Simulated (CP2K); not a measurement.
# CH6Al2O2 (SMILES [CH3][Al]([OH])[O][AlH2]): PM3

What is the energy change on altering one bond length of CH6Al2O2 at PM3? Input form: an ASE script.

The calculation is run with CP2K 2026.2.

4 further runs of the same task are left out: 3 that didn't finish, 1 set aside as unsound or not needed.

**1. The system as given**

The species is CH6Al2O2 (11 atoms), meant as a singlet with charge 0. As SMILES, `[CH3][Al]([OH])[O][AlH2]`. Geometry: a GFN2-xTB relaxation, a rough one for these elements and not checked as a minimum. This is one conformer, not always the lowest.

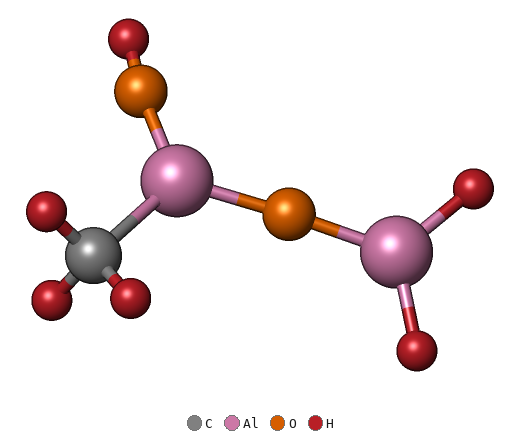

The structure, seen from a chosen angle (carbon grey, aluminium pink, oxygen orange, hydrogen red).

**2. Energy and gradient at PM3**

The input, run.py:

```python
import numpy as np
from ase import Atoms
from ase.calculators.cp2k import CP2K

atoms = Atoms(['C', 'Al', 'O', 'O', 'Al', 'H', 'H', 'H', 'H', 'H', 'H'],
              positions=[(-1.648000, 0.557080, 1.088780),
                         (0.234350, 0.581320, 0.455510),
                         (1.323680, 1.681630, 1.000860),
                         (0.682220, -0.583390, -0.715390),
                         (1.038670, -1.721010, -1.880230),
                         (-2.220530, 1.352510, 0.612810),
                         (-1.689990, 0.734460, 2.161850),
                         (-2.143070, -0.387020, 0.866690),
                         (2.036150, 2.259070, 1.233370),
                         (-0.114580, -2.392540, -2.642140),
                         (2.501100, -2.082110, -2.182110)])
atoms.set_cell([12.7, 12.7, 12.8])
atoms.center()
inp = """
&FORCE_EVAL
    METHOD QS
    &DFT
        CHARGE 0
        MULTIPLICITY 1
        ! Quickstep
        &QS
            METHOD PM3
            EPS_DEFAULT 1.0E-10
            &SE
                &COULOMB
                    CUTOFF [angstrom] 50
                    RC_RANGE [angstrom] 0
                &END COULOMB
                &EXCHANGE
                    CUTOFF [angstrom] 50
                    RC_RANGE [angstrom] 0
                &END EXCHANGE
            &END SE
        &END QS
        &POISSON
            PERIODIC NONE
            POISSON_SOLVER ANALYTIC
        &END POISSON
        ! self-consistent field
        &SCF
            SCF_GUESS ATOMIC
            EPS_SCF 1.0E-06
            MAX_SCF 80
            ADDED_MOS 8
            &DIAGONALIZATION
                ALGORITHM STANDARD
            &END DIAGONALIZATION
            &MIXING
                METHOD DIRECT_P_MIXING
                ALPHA 0.4
            &END MIXING
        &END SCF
        ! extra output
        &PRINT
            &MOMENTS
                PERIODIC F
                REFERENCE COM
                MAX_MOMENT 1
            &END MOMENTS
            &MO ON
                ENERGIES T
                OCCUPATION_NUMBERS T
                NDIGITS 6
                &EACH
                    QS_SCF 0
                &END EACH
                ADD_LAST NUMERIC
            &END MO
            &HIRSHFELD OFF
            &END HIRSHFELD
        &END PRINT
    &END DFT
    ! atoms, cell and kinds
    &SUBSYS
    &END SUBSYS
&END FORCE_EVAL
"""
calc = CP2K(command="cp2k.psmp -s", label="calc", inp=inp, basis_set=None, basis_set_file=None, potential_file=None, pseudo_potential=None, xc=None, cutoff=None, max_scf=None, charge=None, uks=False,
            force_eval_method=None, print_level="LOW", poisson_solver=None, stress_tensor=False)
atoms.calc = calc
print("E / eV:", round(atoms.get_potential_energy(), 6))
forces = atoms.get_forces()
print(np.array2string(forces, precision=5, suppress_small=True))
print("largest force / (eV/A): %.4f" % np.linalg.norm(forces, axis=1).max())
```

Command:

```
OMP_NUM_THREADS=1 python run.py
```

The program printed:

```text
E / eV: -899.814743
[[ 0.4983   0.16845  0.00246]
 [-2.30945 -1.1164  -0.18825]
 [ 1.92066  2.27906  1.25674]
 [-0.1378   0.71595  0.69522]
 [ 0.28706 -0.7369  -0.76657]
 [ 0.13798  0.06353 -0.14369]
 [ 0.1112  -0.06115  0.0414 ]
 [ 0.22112 -0.01681 -0.03529]
 [-0.83278 -0.95302 -0.5197 ]
 [ 0.0765  -0.15741 -0.18957]
 [ 0.02723 -0.1853  -0.15275]]
largest force / (eV/A): 3.2346
```

calc.out:

```text
CP2K| version string:                                       CP2K version 2026.2
 CP2K| Input file name                                                  calc.inp

[... 19 lines left out ...]
 *** WARNING in qs_kind_types.F:2264 :: Information provided in the input ***
[... 5 lines left out ...]
 *** WARNING in qs_kind_types.F:2264 :: Information provided in the input ***
[... 76 lines left out ...]
  *** SCF run converged in    18 steps ***
[... 9 lines left out ...]
  Heat of formation [kcal/mol]:                              -108.49669809853279
[... 14 lines left out ...]
 SE_DIPOLE| Moment [a.u.]          -0.20474285      -0.52793563      -0.38257020
[... 1 line left out ...]
 SE_DIPOLE| Derivative [a.u.]       0.00000000       0.00000000       0.00000000
[... 27 lines left out ...]
 -------------------------------------------------------------------------------
```

Wall time 1.4 s (1 thread of Arm Neoverse N1, shared host); peak memory 0.13 GiB.

**3. The distorted shape at the same level**

The input, cp2k_ase.py:

```python
import numpy as np
from ase import Atoms
from ase.calculators.cp2k import CP2K

atoms = Atoms(['C', 'Al', 'O', 'O', 'Al', 'H', 'H', 'H', 'H', 'H', 'H'],
              positions=[(-1.697519, 0.462647, 1.066566),
                         (0.184831, 0.486887, 0.433296),
                         (1.274161, 1.587197, 0.978646),
                         (0.632701, -0.677823, -0.737604),
                         (0.989151, -1.815443, -1.902444),
                         (-2.270049, 1.258077, 0.590596),
                         (-1.739509, 0.640027, 2.139636),
                         (-2.143070, -0.387020, 0.866690),
                         (1.986631, 2.164637, 1.211156),
                         (-0.164099, -2.486973, -2.664354),
                         (2.451581, -2.176543, -2.204324)])
atoms.set_cell([12.7, 12.7, 12.8])
atoms.center()
cp2k_input = """
&FORCE_EVAL
    METHOD Quickstep
    &DFT
        &QS
            METHOD PM3
            EPS_DEFAULT 1.0E-10
            &SE
                &COULOMB
                    CUTOFF [angstrom] 50
                    RC_RANGE [angstrom] 0
                &END COULOMB
                &EXCHANGE
                    CUTOFF [angstrom] 50
                    RC_RANGE [angstrom] 0
                &END EXCHANGE
            &END SE
        &END QS
        &POISSON
            PERIODIC NONE
            POISSON_SOLVER ANALYTIC
        &END POISSON
        ! self-consistent field
        &SCF
            SCF_GUESS ATOMIC
            EPS_SCF 1.0E-06
            MAX_SCF 80
            ADDED_MOS 8
            &DIAGONALIZATION
                ALGORITHM STANDARD
            &END DIAGONALIZATION
            &MIXING
                METHOD DIRECT_P_MIXING
                ALPHA 0.4
            &END MIXING
        &END SCF
        &PRINT
            &MOMENTS
                PERIODIC F
                REFERENCE COM
                MAX_MOMENT 1
            &END MOMENTS
            &MO ON
                ENERGIES T
                OCCUPATION_NUMBERS T
                NDIGITS 6
                &EACH
                    QS_SCF 0
                &END EACH
                ADD_LAST NUMERIC
            &END MO
            &HIRSHFELD OFF
            &END HIRSHFELD
        &END PRINT
    &END DFT
    ! structure
    &SUBSYS
    &END SUBSYS
&END FORCE_EVAL
"""
calc = CP2K(command="cp2k.psmp -s", label="gas", inp=cp2k_input, basis_set=None, basis_set_file=None, potential_file=None, pseudo_potential=None, xc=None, cutoff=None, max_scf=None, charge=None, uks=False,
            force_eval_method=None, print_level="LOW", poisson_solver=None, stress_tensor=False)
atoms.calc = calc
e = atoms.get_potential_energy()
f = atoms.get_forces()
print(f"energy = {e:.6f} eV")
print("forces (eV/angstrom):")
for s, v in zip(atoms.get_chemical_symbols(), f):
    print(f"{s:2s} {v[0]:10.5f} {v[1]:10.5f} {v[2]:10.5f}")
```

Command:

```
OMP_NUM_THREADS=1 python cp2k_ase.py
```

The program printed:

```text
energy = -899.567460 eV
forces (eV/angstrom):
C     2.51484    4.08355    0.93319
Al   -2.12610   -1.03282   -0.21699
O     1.92174    2.27953    1.25721
O    -0.13984    0.71714    0.69788
Al    0.28730   -0.73827   -0.76738
H     0.13780    0.34995   -0.17533
H     0.18701    0.12271    0.22927
H    -2.05390   -4.48578   -1.09474
H    -0.83255   -0.95350   -0.52074
H     0.07650   -0.15728   -0.18962
H     0.02719   -0.18524   -0.15274
```

gas.out:

```text
CP2K| version string:                                       CP2K version 2026.2
 CP2K| Input file name                                                   gas.inp

[... 19 lines left out ...]
 *** WARNING in qs_kind_types.F:2264 :: Information provided in the input ***
[... 5 lines left out ...]
 *** WARNING in qs_kind_types.F:2264 :: Information provided in the input ***
[... 76 lines left out ...]
  *** SCF run converged in    18 steps ***
[... 9 lines left out ...]
  Heat of formation [kcal/mol]:                              -102.79422221543123
[... 14 lines left out ...]
 SE_DIPOLE| Moment [a.u.]          -0.20794479      -0.52916437      -0.38157930
[... 1 line left out ...]
 SE_DIPOLE| Derivative [a.u.]       0.00000000       0.00000000       0.00000000
[... 27 lines left out ...]
 -------------------------------------------------------------------------------
```

Wall time 1.4 s (1 thread of Arm Neoverse N1, shared host); peak memory 0.13 GiB.

**4. What came out**

Level: PM3.

| quantity | value |
| --- | --- |
| first shape: total energy | -33.06758 Eh |
| first shape: dipole moment | 1.74 D |
| first shape: HOMO energy | -9.40 eV |
| first shape: LUMO energy | -1.77 eV |
| first shape: HOMO–LUMO gap | 7.63 eV |
| first shape: heat of formation | -108.5 kcal/mol |
| distorted shape: total energy | -33.05850 Eh |
| distorted shape: dipole moment | 1.74 D |
| distorted shape: HOMO energy | -9.41 eV |
| distorted shape: LUMO energy | -1.77 eV |
| distorted shape: HOMO–LUMO gap | 7.63 eV |
| distorted shape: heat of formation | -102.8 kcal/mol |
| energy change with the C1–H8 bond shortened from 1.089 to 0.980 Å | 0.247 eV |

With the C1–H8 bond shortened from 1.089 to 0.980 Å the energy rises by 0.25 eV (23.9 kJ/mol). The first shape isn't relaxed at this level, so the change isn't measured from a minimum.
